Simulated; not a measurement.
# CoPd: a trial structure relaxed, part 2 of 4

Aim: relax CoPd from this start, CoSn type (P6/mmm, No. 191), and see where it ends.

DFT PBE, scalar-relativistic, plane waves, PAW.

**3. Rough relaxation on the coarse mesh**

The input, input.yaml:

```yaml
crystal:
  lattice:
    - [4.8365171161, 0.0, 0.0]
    - [-2.4182585581, 4.1885466884, 0.0]
    - [0.0, 0.0, 3.902189946]
  atoms:
    - { symbol: Co, position: [0.5, 0.0, 0.0], spin: 1.96 }
    - { symbol: Co, position: [0.5, 0.5, 0.0], spin: 1.96 }
    - { symbol: Co, position: [0.0, 0.5, 0.0], spin: 1.96 }
    - { symbol: Pd, position: [0.0, 0.0, 0.0], spin: 0.38 }
    - { symbol: Pd, position: [0.3333333333, 0.6666666667, 0.5], spin: 0.43 }
    - { symbol: Pd, position: [0.6666666667, 0.3333333333, 0.5], spin: 0.43 }
basis:
  ecutwfc: 420
kpoints:
  mp_grid: { grid: [6, 6, 4] }
hamiltonian:
  xc: pbe
scf:
  occupations: { method: gaussian, width: 0.1 }
  lower_state_search: "off"
output:
  forces: true
  stress: true
  eigenvalues: true
  populations: true
magnetization:
  spin_polarized: true
relax:
  adjacent_minimum: "off"
  f_tol: 0.04
  max_steps: 70
  cell: { stress_tol: 0.4 }
```

Started as:

```
$ dft run input.yaml --threads 1 --pin off --max-ram 2560MiB --backend cpu --events-out ev --progress --plain --runs-dir out
```

What it wrote:

```text
Warning: RAYON_NUM_THREADS=1 ignored (pool sized by the plan → 1); use --threads N
Engine: dft, x86_64-unknown-linux-gnu
Pseudopotentials: kind: paw
Pseudopotential: Co, paw, valence charge 17, recommended cutoff 420 eV (normal), Co.paw
Pseudopotential: Pd, paw, valence charge 18, recommended cutoff 420 eV (normal), Pd.paw
Functional definition: PBE
  parameter kappa = 0.804
  parameter beta = 0.06672455060314922
  exchange = pbe_x(kappa = kappa, mu = beta*pi^2/3)
  correlation = pbe_c(beta = beta)
Crystal: 6 atoms, lattice volume = 79.050 Å³
Basis set: ecut = 420 eV, 1525 PW (Γ), exchange–correlation on 72×72×54 points (8 copies of the dense FFT grid, shifted against one another)
Bands: 68, of which v1, the nominal top of the filled ones, is band 53 counted from 1 (52 counted from 0)
Symmetry: 24 space group operations
Space group: P6/mmm (ITA 191), of the structure as read, at distance tolerance 4.3e-5 Å
Magnetic group: BNS 191.233 (UNI 1463), of the structure as read, at distance tolerance 4.3e-5 Å
k-points: 21 of 144
Non-local potential: Co, projectors of the file, l = 0: 3, l = 1: 2, l = 2: 3, l = 3: 1
Non-local potential: Pd, projectors of the file, l = 0: 2, l = 1: 2, l = 2: 2, l = 3: 1
PAW form: soft (Blöchl's): semilocal exchange-correlation on the pseudo side does not see the compensation charge
PAW one-centre angular grid: Co, 590 points (default); XC on 64 Gauss nodes
PAW one-centre angular grid: Pd, 590 points (default); XC on 64 Gauss nodes
Initial density: superposition of atomic densities (chi_scale 0.1, normalization cell)
Starting moments: Σ|m| = 7.12 μB on 6 of 6 sites
Initial wavefunctions: pseudopotential atomic-orbital guess
Functional: x = pbe(κ = 0.804, μ = 0.2195149727645171), c = pbe(β = 0.06672455060314922)
SCF iter   1: F=—  HF=-36319.096900 eV  |F-HF|=—  |Δ(HF+E_count)|=         —  Δρ=3.94e-1 (↑1.85e-1 ↓3.94e-1)  dr2=2.94e2  dr2_m=1.40e1  M=2.462 μB ∫|m|=2.527 μB  β_m=0.30  ethr=3.10e-3  ⟨swp⟩=6.1  Hψ=10832  notcnv=0
preconditioner: auto → Kerker (q_TF=auto, 2.860 Å⁻¹)  [metal: Δε(μ)=0.005 eV  Ē_g=10.076 eV  σ=0.100 eV  W_gap=0.03  n_scr=26 (ndim 8)  ℏωp=31.5 eV  f_vac=0.039  D(μ)=7.37/eV (n_scr^D=82)]
spin=Collinear: Kerker preconditioning applied to the charge; magnetization (m = ρ↑ − ρ↓) channel mixes plain (no charge-response kernel on spin).
SCF iter   2: F=—  HF=-36300.659635 eV  |F-HF|=—  |Δ(HF+E_count)|=    1.84e1  Δρ=1.95e-1 (↑1.73e-1 ↓1.95e-1)  dr2=5.71e1  dr2_m=4.66e-1  M=4.762 μB ∫|m|=4.839 μB  β_m=0.30  ethr=3.10e-3  ⟨swp⟩=4.0  Hψ=6940  notcnv=0  defer=288
SCF iter   3: F=—  HF=-36294.184786 eV  |F-HF|=—  |Δ(HF+E_count)|=    6.47e0  Δρ=4.00e-2 (↑2.80e-2 ↓4.00e-2)  dr2=5.40e0  dr2_m=6.51e-2  M=5.210 μB ∫|m|=5.295 μB  β_m=0.30  ethr=3.10e-3  ⟨swp⟩=3.2  Hψ=6179  notcnv=0  defer=287
SCF iter   4: F=—  HF=-36293.350320 eV  |F-HF|=—  |Δ(HF+E_count)|=   8.34e-1  Δρ=3.01e-2 (↑1.86e-2 ↓3.01e-2)  dr2=6.03e-1  dr2_m=2.47e-1  M=5.407 μB ∫|m|=5.529 μB  β_m=0.30  ethr=3.10e-3  ⟨swp⟩=2.5  Hψ=4555  notcnv=0  defer=287
SCF iter   5: F=—  HF=-36293.324331 eV  |F-HF|=—  |Δ(HF+E_count)|=   2.60e-2  Δρ=3.17e-2 (↑1.60e-2 ↓3.17e-2)  dr2=2.87e-1  dr2_m=3.67e-1  M=5.546 μB ∫|m|=5.707 μB  β_m=0.30  ethr=5.74e-4  ⟨swp⟩=2.1  Hψ=4151  notcnv=0  defer=288
SCF iter   6: F=—  HF=-36293.325093 eV  |F-HF|=—  |Δ(HF+E_count)|=   7.62e-4  Δρ=2.10e-2 (↑1.61e-2 ↓2.10e-2)  dr2=3.62e-2  dr2_m=2.43e-1  M=5.623 μB ∫|m|=5.815 μB  β_m=0.30  ethr=2.73e-4  ⟨swp⟩=2.8  Hψ=5006  notcnv=0  defer=291
SCF iter   7: F=—  HF=-36293.335237 eV  |F-HF|=—  |Δ(HF+E_count)|=   1.01e-2  Δρ=1.56e-2 (↑1.47e-2 ↓1.56e-2)  dr2=7.82e-3  dr2_m=1.64e-1  M=5.677 μB ∫|m|=5.898 μB  β_m=0.30  ethr=3.45e-5  ⟨swp⟩=1.4  Hψ=2779  notcnv=0  defer=291
SCF iter   8: F=—  HF=-36293.348027 eV  |F-HF|=—  |Δ(HF+E_count)|=   1.28e-2  Δρ=1.44e-2 (↑1.44e-2 ↓8.60e-3)  dr2=2.90e-2  dr2_m=9.42e-2  M=5.702 μB ∫|m|=5.944 μB  β_m=1.00  ethr=7.44e-6  ⟨swp⟩=2.0  Hψ=4294  notcnv=0  defer=291
SCF iter   9: F=—  HF=-36293.344878 eV  |F-HF|=—  |Δ(HF+E_count)|=   3.15e-3  Δρ=4.82e-3 (↑4.82e-3 ↓4.54e-3)  dr2=1.29e-3  dr2_m=1.51e-2  M=5.761 μB ∫|m|=6.063 μB  β_m=0.30  ethr=7.44e-6  ⟨swp⟩=2.0  Hψ=4667  notcnv=0  defer=291
SCF iter  10: F=—  HF=-36293.357976 eV  |F-HF|=—  |Δ(HF+E_count)|=   1.31e-2  Δρ=5.07e-3 (↑4.73e-3 ↓5.07e-3)  dr2=9.52e-4  dr2_m=1.66e-2  M=5.795 μB ∫|m|=6.110 μB  β_m=0.30  ethr=1.23e-6  ⟨swp⟩=2.0  Hψ=4774  notcnv=0  defer=291
SCF iter  11: F=—  HF=-36293.365410 eV  |F-HF|=—  |Δ(HF+E_count)|=   7.43e-3  Δρ=5.53e-3 (↑3.83e-3 ↓5.53e-3)  dr2=1.51e-3  dr2_m=1.58e-2  M=5.819 μB ∫|m|=6.146 μB  β_m=0.30  ethr=9.07e-7  ⟨swp⟩=2.0  Hψ=4821  notcnv=0  defer=291
SCF iter  12: F=—  HF=-36293.371155 eV  |F-HF|=—  |Δ(HF+E_count)|=   5.74e-3  Δρ=6.17e-3 (↑3.91e-3 ↓6.17e-3)  dr2=4.20e-3  dr2_m=1.80e-2  M=5.857 μB ∫|m|=6.195 μB  β_m=0.30  ethr=9.07e-7  ⟨swp⟩=2.0  Hψ=4606  notcnv=0  defer=286
SCF iter  13: F=—  HF=-36293.375159 eV  |F-HF|=—  |Δ(HF+E_count)|=   4.00e-3  Δρ=6.36e-3 (↑3.77e-3 ↓6.36e-3)  dr2=6.38e-3  dr2_m=1.78e-2  M=5.890 μB ∫|m|=6.239 μB  β_m=0.30  ethr=9.07e-7  ⟨swp⟩=2.0  Hψ=3440  notcnv=0  defer=286
SCF iter  14: F=—  HF=-36293.377697 eV  |F-HF|=—  |Δ(HF+E_count)|=   2.54e-3  Δρ=5.46e-3 (↑3.55e-3 ↓5.46e-3)  dr2=3.63e-3  dr2_m=1.42e-2  M=5.915 μB ∫|m|=6.271 μB  β_m=0.30  ethr=9.07e-7  ⟨swp⟩=2.2  Hψ=3750  notcnv=0  defer=286
Mixer restart at iter 14: flushing history
spin-set hold released at iteration 14 (site moments contracting): the magnetisation degrees of freedom join the quasi-Newton model from the next iteration; the mixer history was flushed
SCF iter  15: F=—  HF=-36293.379475 eV  |F-HF|=—  |Δ(HF+E_count)|=   1.78e-3  Δρ=3.97e-3 (↑3.97e-3 ↓3.71e-3)  dr2=4.84e-4  dr2_m=1.02e-2  M=5.938 μB ∫|m|=6.300 μB  β_m=0.65  ethr=9.07e-7  ⟨swp⟩=2.1  Hψ=4138  notcnv=0  defer=283
SCF iter  16: F=—  HF=-36293.387780 eV  |F-HF|=—  |Δ(HF+E_count)|=   8.30e-3  Δρ=9.10e-3 (↑1.38e-3 ↓9.10e-3)  dr2=5.68e-2  dr2_m=1.48e-2  M=6.024 μB ∫|m|=6.414 μB  β_m=0.09  ethr=4.61e-7  ⟨swp⟩=2.6  Hψ=5308  notcnv=0  defer=283  recentre
SCF iter  17: F=—  HF=-36293.381278 eV  |F-HF|=—  |Δ(HF+E_count)|=   6.50e-3  Δρ=3.71e-3 (↑3.71e-3 ↓2.87e-3)  dr2=7.48e-4  dr2_m=7.39e-3  M=5.967 μB ∫|m|=6.337 μB  β_m=0.38  ethr=4.61e-7  ⟨swp⟩=2.6  Hψ=5462  notcnv=0  defer=283
SCF iter  18: F=—  HF=-36293.386480 eV  |F-HF|=—  |Δ(HF+E_count)|=   5.20e-3  Δρ=5.94e-4 (↑5.94e-4 ↓4.07e-4)  dr2=8.52e-5  dr2_m=1.50e-4  M=6.137 μB ∫|m|=6.550 μB  β_m=0.49  ethr=4.61e-7  ⟨swp⟩=2.9  Hψ=5606  notcnv=0  defer=283
SCF iter  19: F=—  HF=-36293.386653 eV  |F-HF|=—  |Δ(HF+E_count)|=   1.73e-4  Δρ=3.04e-4 (↑1.06e-4 ↓3.04e-4)  dr2=2.12e-5  dr2_m=2.48e-5  M=6.166 μB ∫|m|=6.588 μB  β_m=0.75  ethr=8.11e-8  ⟨swp⟩=2.0  Hψ=4964  notcnv=0  defer=283
SCF iter  20: F=—  HF=-36293.386661 eV  |F-HF|=—  |Δ(HF+E_count)|=   8.22e-6  Δρ=1.89e-4 (↑1.89e-4 ↓1.54e-4)  dr2=4.90e-5  dr2_m=1.34e-5  M=6.167 μB ∫|m|=6.588 μB  β_m=0.75  ethr=2.02e-8  ⟨swp⟩=2.0  Hψ=4328  notcnv=0  defer=283
SCF iter  21: F=—  HF=-36293.386661 eV  |F-HF|=—  |Δ(HF+E_count)|=   1.64e-9  Δρ=6.95e-5 (↑4.74e-5 ↓6.95e-5)  dr2=1.96e-6  dr2_m=2.17e-6  M=6.170 μB ∫|m|=6.593 μB  β_m=0.87  ethr=2.02e-8  ⟨swp⟩=2.0  Hψ=3519  notcnv=0  defer=283
SCF iter  22: F=—  HF=-36293.386662 eV  |F-HF|=—  |Δ(HF+E_count)|=   3.86e-7  Δρ=3.25e-5 (↑3.25e-5 ↓3.02e-5)  dr2=4.85e-7  dr2_m=4.80e-7  M=6.174 μB ∫|m|=6.597 μB  β_m=0.93  ethr=1.87e-9  ⟨swp⟩=2.0  Hψ=4227  notcnv=0  defer=289
SCF iter  23: F=—  HF=-36293.386662 eV  |F-HF|=—  |Δ(HF+E_count)|=   4.52e-7  Δρ=1.22e-5 (↑1.22e-5 ↓1.16e-5)  dr2=2.15e-7  dr2_m=1.57e-8  M=6.173 μB ∫|m|=6.596 μB  β_m=0.96  ethr=4.62e-10  ⟨swp⟩=2.0  Hψ=4806  notcnv=0  defer=289
SCF iter  24: F=—  HF=-36293.386662 eV  |F-HF|=—  |Δ(HF+E_count)|=   4.11e-8  Δρ=1.60e-5 (↑3.88e-6 ↓1.60e-5)  dr2=2.33e-7  dr2_m=3.11e-8  M=6.173 μB ∫|m|=6.595 μB  β_m=0.84  ethr=9.52e-11  ⟨swp⟩=11.0  Hψ=13175  notcnv=0
SCF iter  25: F=-36293.386662 eV  HF=-36293.386662 eV  |F-HF|=1.29e-8  |Δ(HF+E_count)|=   9.09e-9  Δρ=6.32e-6 (↑1.55e-6 ↓6.32e-6)  dr2=2.09e-8  dr2_m=8.66e-9  M=6.173 μB ∫|m|=6.595 μB  ethr=9.52e-11  ⟨swp⟩=2.0  Hψ=7797  notcnv=0
SCF 1 converged in 25 iterations: F = -36293.386662 eV  dr2 = 2.09e-8
relax step   1: F+E_penalty+E_count = -36293.38666214 eV  Δ(F+E_penalty+E_count) = +0.000e0 eV  max|allowed force component| = 1.388e-16 eV/Å  Δτ_max = 0.0000 Å  P = +32.025 GPa  Ω = 79.050 Å³  (25 SCF iters, dr2 threshold 1.00e-7 eV, accepted)
[... from here on, the SCF cycles and remarks between the steps are left out ...]
relax step   2: F+E_penalty+E_count = -36294.46753778 eV  Δ(F+E_penalty+E_count) = -1.081e0 eV  max|allowed force component| = 6.322e-17 eV/Å  Δτ_max = 0.0000 Å  P = +10.321 GPa  Ω = 86.607 Å³  energy of the carried Pulay correction = -6.146e-3 eV  (13 SCF iters, dr2 threshold 6.00e-7 eV, accepted)
relax step   3: F+E_penalty+E_count = -36294.66274490 eV  Δ(F+E_penalty+E_count) = -1.952e-1 eV  max|allowed force component| = 4.626e-17 eV/Å  Δτ_max = 0.0000 Å  P = +1.912 GPa  Ω = 90.699 Å³  energy of the carried Pulay correction = -9.303e-3 eV  (12 SCF iters, dr2 threshold 6.00e-7 eV, accepted)
relax step   4: F+E_penalty+E_count = -36294.67552464 eV  Δ(F+E_penalty+E_count) = -1.278e-2 eV  max|allowed force component| = 7.401e-17 eV/Å  Δτ_max = 0.0000 Å  P = -0.121 GPa  Ω = 91.820 Å³  energy of the carried Pulay correction = -1.019e-2 eV  (10 SCF iters, dr2 threshold 6.00e-7 eV, accepted)
relax step   5: F+E_penalty+E_count = -36294.71173437 eV  Δ(F+E_penalty+E_count) = -3.621e-2 eV  max|allowed force component| = 7.401e-17 eV/Å  Δτ_max = 0.0000 Å  P = +0.782 GPa  Ω = 91.820 Å³  stress off target by 1.60e0 GPa  SCF on the basis re-selected at this cell (its energy is not comparable with the rows above)  (10 SCF iters)
relax step   6: F+E_penalty+E_count = -36294.71434562 eV  Δ(F+E_penalty+E_count) = -2.611e-3 eV  max|allowed force component| = 1.280e-16 eV/Å  Δτ_max = 0.0000 Å  P = +0.138 GPa  Ω = 92.270 Å³  energy of the carried Pulay correction = -3.011e-4 eV  (9 SCF iters, dr2 threshold 6.00e-7 eV, accepted)
relax step   7: F+E_penalty+E_count = -36294.71461325 eV  Δ(F+E_penalty+E_count) = -2.676e-4 eV  max|allowed force component| = 1.187e-16 eV/Å  Δτ_max = 0.0000 Å  P = +0.132 GPa  Ω = 92.270 Å³  stress off target by 3.13e-1 GPa  SCF on the basis re-selected at this cell (its energy is not comparable with the rows above)  (6 SCF iters)
basis re-selected at this cell: Δ(F+E_penalty+E_count) = -2.676e-4 eV, ΔP = -0.006 GPa vs the last step (what re-selecting the basis moved, of the pressure what is left beyond the Pulay correction that the steps carried, after the strain that the cell walked since its last selection, with what the two solves' SCF thresholds leave and, on support functions, any second-order correction that the steps lacked; it is no measure of the basis error at this ecutwfc). This SCF's stress stands 3.13e-1 GPa from its target on what of the cell is left free (relax.cell.stress_tol is 4.00e-1 GPa) and its largest allowed force component is 1.19e-16 eV/Å (relax.f_tol is 4.00e-2 eV/Å): within both
SCF converged after 6 iterations
Magnetization: 6.5818 μB (55.7909 up, 49.2091 down)
Absolute magnetization: 7.1504 μB (∫|ρ↑−ρ↓|, with the PAW one-centre terms)
Spin contamination: 0.1874 ħ² per cell (⟨S²⟩ above its minimum at these occupations)
Per-site moments (μB) at R_I (Å): [(1.9200974002322453, 1.026391317662589), (1.920097400232245, 1.026391317662589), (1.920097400232246, 1.0263913176625892), (0.33204312754817955, 1.0263913176625892), (0.36159673943551596, 1.0670107506911874), (0.3615967394355161, 1.0670107506911874)]
Free energy (F): -36294.714613 eV
Harris-Foulkes:  -36294.714613 eV  (|F-HF|=1.78e-9)
Internal energy: -36294.677512 eV  (E = F + TS)
E sigma→0 (E₀):  -36294.696063 eV
Entropy (-TS):   -0.037101 eV (-6.184 meV/atom)
Fermi energy:    15.399910 eV
--- Per-component energies (eV) ---
  E_band       = -1553.103499
  E_kinetic    = 2895.568065
  E_local      = -16979.424700  (includes V_loc(G=0)·N_el)
  E_nonlocal   = 2019.790657
  E_hartree    = 7107.797657
  E_xc         = -978.681337
  E_vxc        = -1244.351539  (∫ρ·V_xc dr)
  E_paw        = -15799.937244  (= ΣΔE_a)
  E_vpaw       = -2460.286470  (= ΣTr[D̂ρ^β])
  E_aug_tail   = 0.000909  (compensation charges beyond the density's cutoff)
  E_ewald      = -14559.791521
  E_smearing   = -0.037101  (= −TS)
  E_closure    = -0.000000  (closes the sum)
  Σ components = -36294.714613   (vs F -36294.714613, Δ=0.00e0)
--- Forces (eV/Å), atoms counted from 1 ---
  atom   1  Co     0.00000000     0.00000000     0.00000000
  atom   2  Co     0.00000000     0.00000000     0.00000000
  atom   3  Co    -0.00000000     0.00000000     0.00000000
  atom   4  Pd     0.00000000     0.00000000     0.00000000
  atom   5  Pd     0.00000000    -0.00000000     0.00000000
  atom   6  Pd    -0.00000000     0.00000000     0.00000000
  max |Σ_I F_I| component: 1.85e-17 eV/Å
--- Stress (GPa, compression-positive) ---
        0.040985      -0.000000      -0.000000
        0.000000       0.040985      -0.000000
       -0.000000      -0.000000       0.312556
  P = ⅓ Tr σ = 0.1315 GPa (1.315 kbar)
--- Band table (eV; the first three rows and the last of 42) ---
  k-point 0 ↑: bands = ["-80.8895", "-80.8629", "-80.8629", "-68.9304", "-68.9157", "-68.8301", "-44.2599", "-44.2530", "-44.2530", "-44.2338", "-44.2338", "-44.1623", "-44.0722", "-43.8706", "-43.8706", "-34.8967", "-34.8826", "-34.7205", "-34.7205", "-34.5809", "-34.5809", "-34.4891", "-34.4891", "-34.2750", "7.8581", "10.3898", "10.4024", "10.4024", "10.9740", "10.9740", "11.1291", "11.7471", "11.9481", "11.9628", "11.9628", "12.1783", "12.1783", "12.7483", "12.7483", "12.8873", "12.8873", "12.9312", "12.9312", "12.9609", "13.1457", "14.1256", "14.1256", "14.1687", "14.1901", "14.1901", "14.6863", "14.8387", "14.8387", "15.1135", "15.1135", "16.4902", "17.9354", "17.9354", "18.0333", "20.1380", "20.1380", "20.9836", "22.8904", "26.5364", "27.0675", "27.0675", "27.1757", "27.1757"]
[... 3 lines left out ...]
--- Relaxed structure (5 steps of the walk, 5 accepted, 2 SCFs on fresh bases) ---
  F+E_penalty+E_count = -36294.71461325 eV   max|allowed force component| = 1.187e-16 eV/Å   (the final SCF, on the basis selected at the relaxed cell)
  cell:  # Å, volume = 92.2697 Å³
    - [4.976442752303464, 2.970271282406338e-11, -1.0851965070381636e-34]
    - [-2.4882213761774543, 4.309725843958898, 9.978176291352076e-35]
    - [-8.755562727369965e-35, 5.791439929041591e-35, 4.302199779220566]
  atoms:
    - { symbol: Co, position: [0.5, 8.879896051319979e-70, -5.346803039555331e-35] }
    - { symbol: Co, position: [0.5, 0.5000000000000001, -2.097591961671707e-34] }
    - { symbol: Co, position: [-8.579031072549686e-70, 0.5, -9.048435913093639e-35] }
    - { symbol: Pd, position: [2.7847520887130466e-34, -3.704014021612504e-35, -1.6040409118665995e-34] }
    - { symbol: Pd, position: [0.3333333333333332, 0.6666666666666667, 0.5] }
    - { symbol: Pd, position: [0.6666666666666666, 0.3333333333333333, 0.5] }
--- Löwdin populations: 6 sites ---
  site symbol       q [e]    m [muB]
     0     Co     17.0064     1.9020
     1     Co     17.0064     1.9020
     2     Co     17.0064     1.9020
     3     Pd     17.3588     0.3771
     4     Pd     17.3494     0.3803
     5     Pd     17.3494     0.3803
  spilling = 0.018316 (of n_electrons = 105.000000)
```

It took 1.7 min on 1 thread of Intel Xeon 6975P-C (Granite Rapids), shared host; peak memory 0.55 GiB.

The steps of the relaxation:

```csv
step,E - E(step 1) (eV/cell),largest force component (eV/Å),pressure (GPa),volume (Å³)
1,0.0000,0.0000,32.02,79.05
2,-1.0809,0.0000,10.32,86.61
3,-1.2761,0.0000,1.91,90.70
4,-1.2889,0.0000,-0.12,91.82
5,-1.3251,0.0000,0.78,91.82
6,-1.3277,0.0000,0.14,92.27
7,-1.3280,0.0000,0.13,92.27
```

Step 1 is the start. Steps 5, 7 each repeat the geometry before them on a plane-wave basis chosen anew, so the energy can jump there without any move.

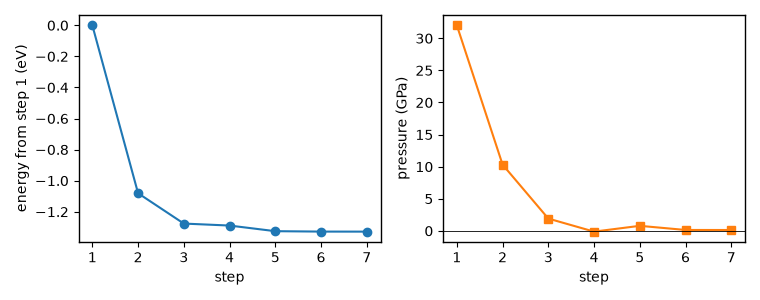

Energy and pressure along the relaxation.

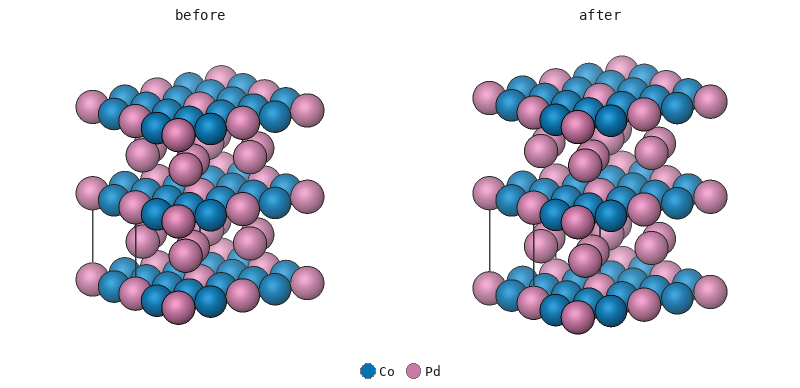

Before and after, at one scale.

|  | before | after | change |
| --- | --- | --- | --- |
| a (Å) | 4.837 | 4.976 | +2.9 % |
| b (Å) | 4.837 | 4.976 | +2.9 % |
| c (Å) | 3.902 | 4.302 | +10.3 % |
| volume (Å³/atom) | 13.18 | 15.38 | +16.7 % |
| shortest distance (Å) | 2.399 | 2.488 | +3.7 % |
| space group (0.01 Å) | P6/mmm | P6/mmm | same |

The run keeps the 24 symmetry operations of the start, so it could not have lowered the symmetry.

Site by site:

| atom | moment in the atom's sphere (μB) | Löwdin electrons |
| --- | --- | --- |
| Co1 | 1.92 | 17.01 |
| Co2 | 1.92 | 17.01 |
| Co3 | 1.92 | 17.01 |
| Pd4 | 0.33 | 17.36 |
| Pd5 | 0.36 | 17.35 |
| Pd6 | 0.36 | 17.35 |

The Löwdin counts miss 1.92 of the 105 electrons, which the atomic orbitals do not span, so they are no charges.

(Continued in part 3 of 4.)
